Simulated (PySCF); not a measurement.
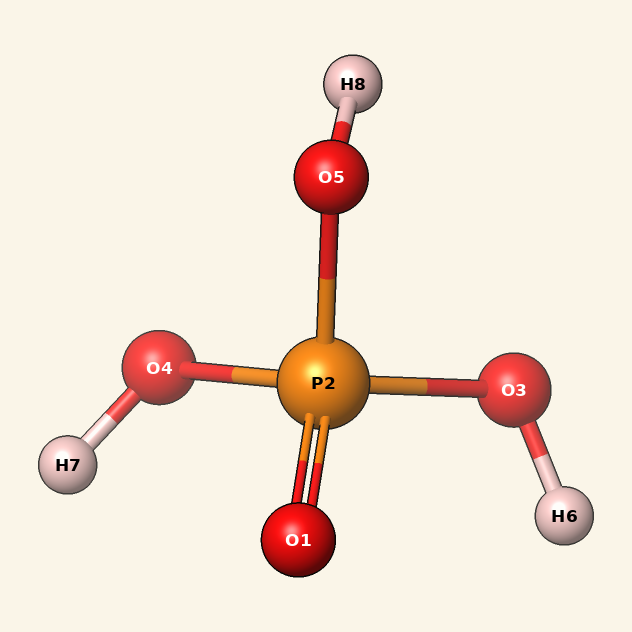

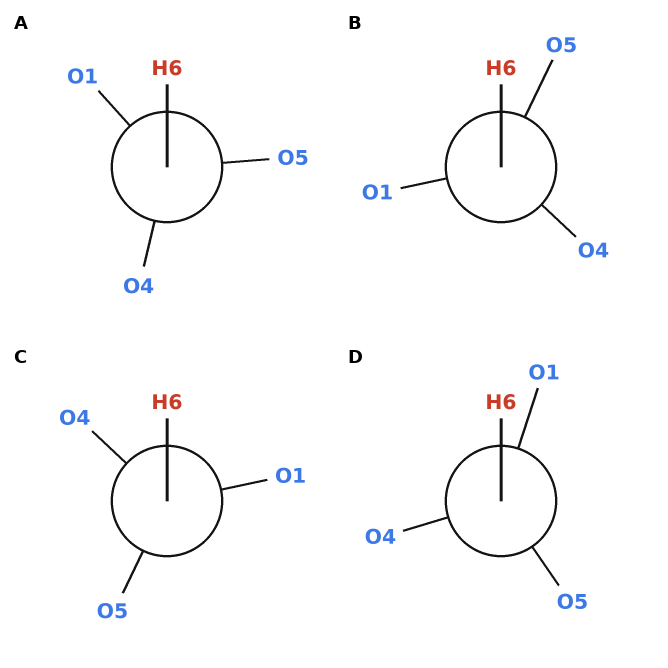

Distant atoms are faded towards the background colour. Bonds that would overlap in a projection are set slightly apart. The geometry was computed by an optimisation with GFN2-xTB. No frequency run is at hand to confirm it as a minimum.

> Which Newman projection shows the view along O3–P2, with O3 in front?

D. The torsion angle H6–O3–P2–O4 is −107°, anticlinal.

The PBE0/pcSseg-1 NMR shielding run behind this (8 atoms in its input) took 5.3 s (wall time) on one thread (processor not recorded).
